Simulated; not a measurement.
## Electronic structure of Br$_{2}$In (SMILES [Br][In][Br]) (doublet) in real space

```xyz
3

Br    0.2828    2.1409    0.3787
In   -0.7296   -0.0134   -0.3984
Br    0.4357   -2.1924    0.0065
```

Geometry: PBE0-D4/def2-TZVP; core potentials replace the inner electrons of In.

Computed with UKS PBE0-D4/def2-TZVPP.

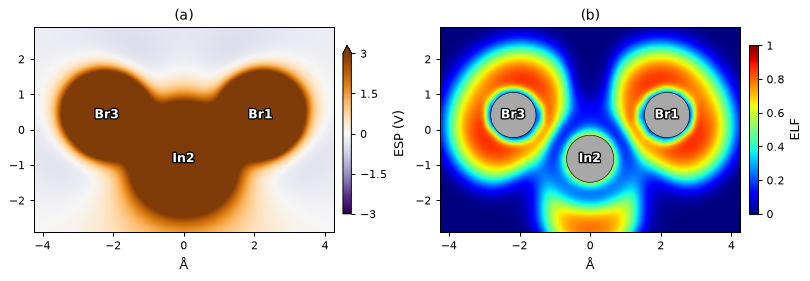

Figure 1. (a) molecular electrostatic potential; (b) ELF on the molecular plane. Grey discs cover the atomic cores in the ELF map.

> What do the fields say about this system?

The section cuts through Br and In sites. In–Br (2.50 Å): the ELF peaks at about 0.70 in the valence shell of Br, 1.0 Å from its nucleus, and drops to about 0.20 between the two atoms. The ELF also peaks beside Br3 and Br1, away from the bonds: non-bonding electrons, paired or unpaired. In this plane, outside the dense part of the molecule, the potential is most negative (−0.5 V) near Br1 and Br3.

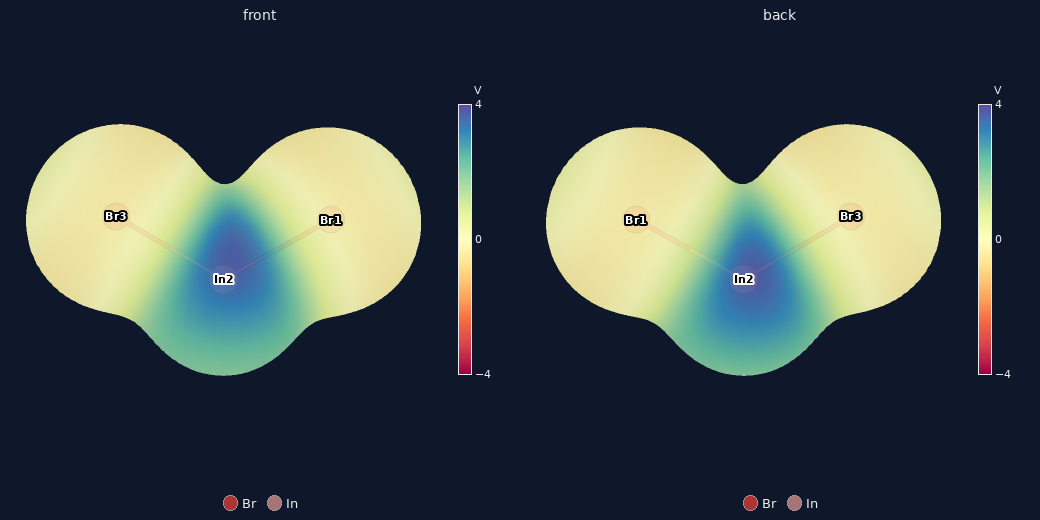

Figure 2. The electrostatic potential painted on the density surface at 0.004 e/bohr³, seen from the front and from behind; red is negative and blue positive.

> Describe the electrostatic potential map.

The most negative region (about −0.4 V) lies over Br1 and Br3, the most positive (about +3.7 V) over In2. Br1 shows a σ-hole: about +0.4 V at the tip opposite its bond, against about −0.3 V on its flanks. Br3 shows a σ-hole: about +0.4 V at the tip opposite its bond, against about −0.3 V on its flanks.

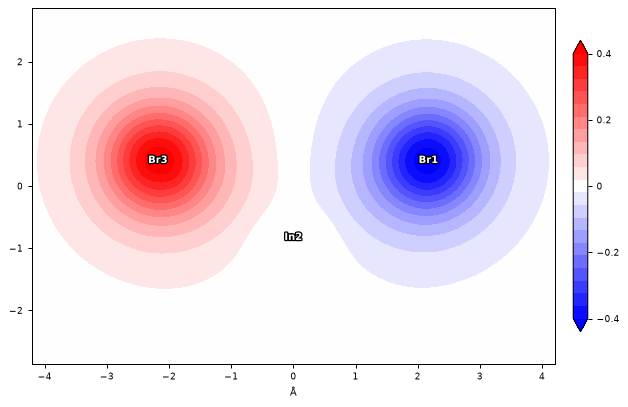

Figure 3. The HOMO−1 (β) on a plane 0.8 Å above the molecular plane (values in Å⁻³ᐟ²; the overall sign is arbitrary).

> Where does this orbital lie, and at what energy?

It lies mainly on Br1 (about 45 %) and Br3 (about 45 %); it changes sign across the molecular plane (π type). Its energy is −8.47 eV.

Cost: the PBE0-D4/def2-TZVPP single point behind this (3 atoms in its input) took 2.5 s on 4 threads of Intel Xeon Platinum 8488C. Command: `dft run in.yaml --threads 4 --pin off --events-out ev --progress --plain --max-ram 10444MiB`. The host was shared with other jobs. The program was a development build.
